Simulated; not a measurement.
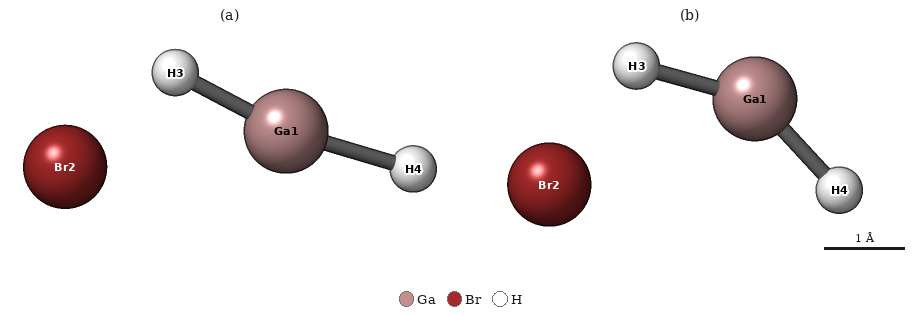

The structure of GaH₂Br before (left) and after (right) a constrained relaxation, at one scale.

Style: ball-and-stick. Shown at a tilt.

The reaction that was planned forms Br2–H3 and breaks Ga1–Br2, Ga1–H3 (atoms numbered from 1 in input order).

Method: RKS PBE0-D4/def2-SVP. Settings: held fixed: the distance between atoms 2 (Br) and 3 (H), the distance between atoms 1 (Ga) and 2 (Br), the distance between atoms 1 (Ga) and 3 (H), counting from 1; force threshold 0.04 eV/Å; at most 150 steps.

**Summarise the run.**

The energy falls by 53.3 kJ/mol in 4 geometry steps. The largest force component left free by the constraints goes from 1.4 to 0.0049 eV/Å. The largest move after the best rigid fit is that of H4, 0.55 Å. Largest moves by element: H 0.55 Å, Ga 0.44 Å, Br 0.39 Å. Some distances before and after: Ga1–H4 1.760 → 1.584 Å. Among the angles between lasting bonds that change: H3–Ga1–H4 168.4° → 147.5°.

The PBE0-D4/def2-SVP run behind this (4 atoms in its input) took 7 s of wall time on 2 threads of Arm Neoverse V2. Launch command: `dft run in.yaml --threads 2 --pin off --events-out ev --progress --plain --max-ram 4352MiB`. The host was shared, so the time is rough. The program was a development build.
